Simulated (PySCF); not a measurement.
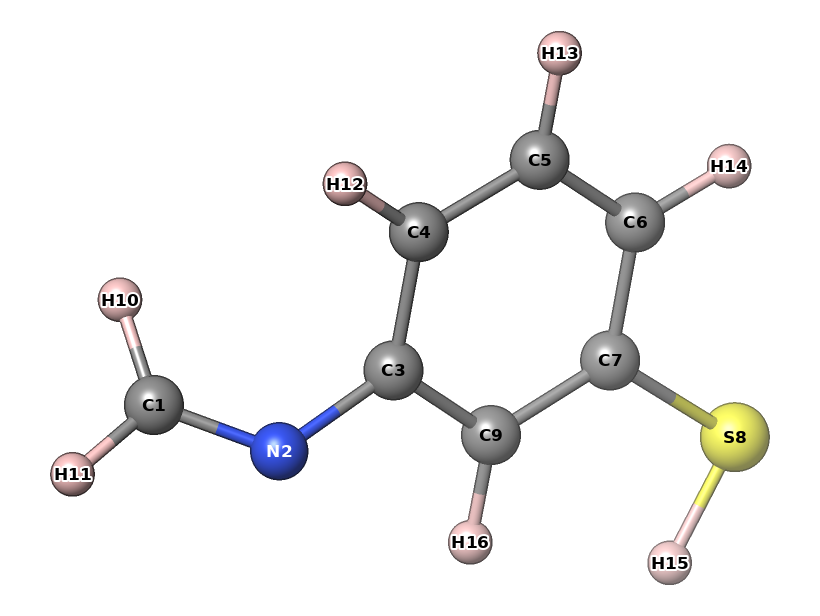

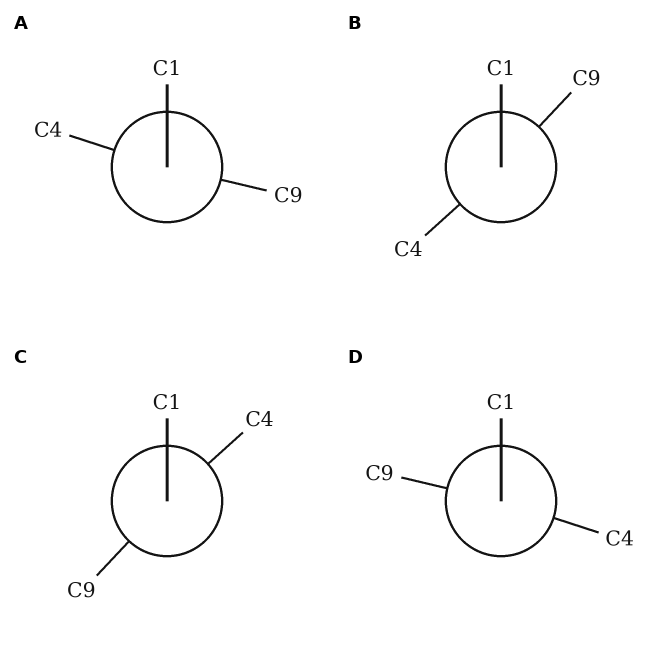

Depth is shown by fading: the farther an atom, the more it takes the colour of the background. Bonds that would overlap in a projection are set slightly apart. Computed geometry: GFN2-xTB optimisation. No frequency run is at hand to confirm it as a minimum.

> Which Newman projection shows the view along N2–C3, with N2 in front?

C. The torsion angle C1–N2–C3–C4 is 48°, synclinal (gauche).

Time and hardware: the PBE0/pcSseg-1 NMR shielding run behind this (16 atoms in its input) took 26 s of wall time on one thread of Arm Neoverse V2, with a peak memory of 0.85 GiB. The host was shared with other jobs, which can slow a run.
